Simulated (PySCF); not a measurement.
ClH$_{7}$P$_{2}$Si$_{2}$ (SMILES P[SiH2]P[SiH2]Cl)

```tsv
atom	x (Å)	y (Å)	z (Å)
P	-2.2738	0.9155	-0.5299
Si	-1.1479	-1.0377	-0.5864
P	0.5646	-1.3168	0.8535
Si	1.9167	0.3965	0.3751
Cl	2.6554	0.0784	-1.4701
H	-1.2002	1.6987	-0.9238
H	-2.0404	1.1720	0.8125
H	-2.1083	-2.0958	-0.2577
H	-0.6241	-1.2207	-1.9415
H	-0.0329	-0.6877	1.9299
H	1.2784	1.7161	0.3729
H	3.0135	0.3807	1.3395
```

Geometry: GFN2-xTB.

Computed with PySCF 2.14.0, CAM-B3LYP/def2-SVPD, SCF density, gas phase.

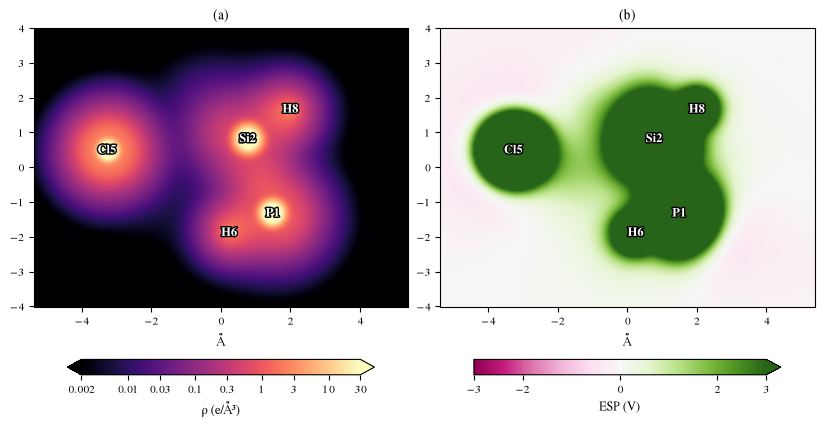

Figure 1. (a) total electron density; (b) electrostatic potential on the plane of atoms P1, Si2 and H8.

### What do the fields say about this system?

- The section cuts through P, Si, Cl and H sites.
- Si–P (2.26 Å): the density is about 0.74 e/Å³ at the midpoint, with its minimum of 0.63 e/Å³ about 0.8 Å from Si.
- P–H (1.39 Å): the density is about 1.1 e/Å³ at the midpoint.
- Si–H (1.47 Å): the density is about 0.79 e/Å³ at the midpoint.
- In this plane, outside the dense part of the molecule, the potential is most negative (−0.4 V) near Cl5.

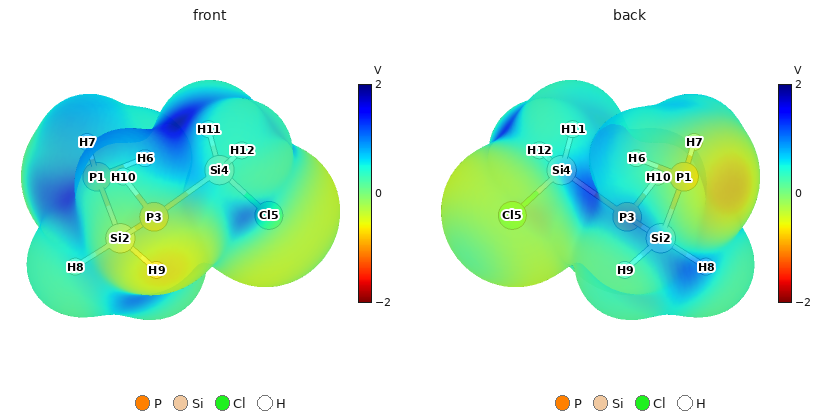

Figure 2. The electrostatic potential painted on the density surface at 0.002 e/bohr³, seen from the front and from behind; red is negative and blue positive.

### Which sites attract a positive test charge, and which a negative one?

A positive charge is drawn to the negative regions and a negative charge to the positive ones. The most negative region (about −0.7 V) lies over P1 and P3, the most positive (about +1.6 V) over Si4. Cl5 shows a σ-hole: about +0.2 V at the tip opposite its bond, against about −0.2 V on its flanks.

Time and hardware: the TDDFT CAM-B3LYP/def2-SVPD run behind this (12 atoms in its input) needed 57 s of wall time on one thread of Arm Neoverse N1, with a peak memory of 0.76 GiB. The host was shared, so the time is rough.
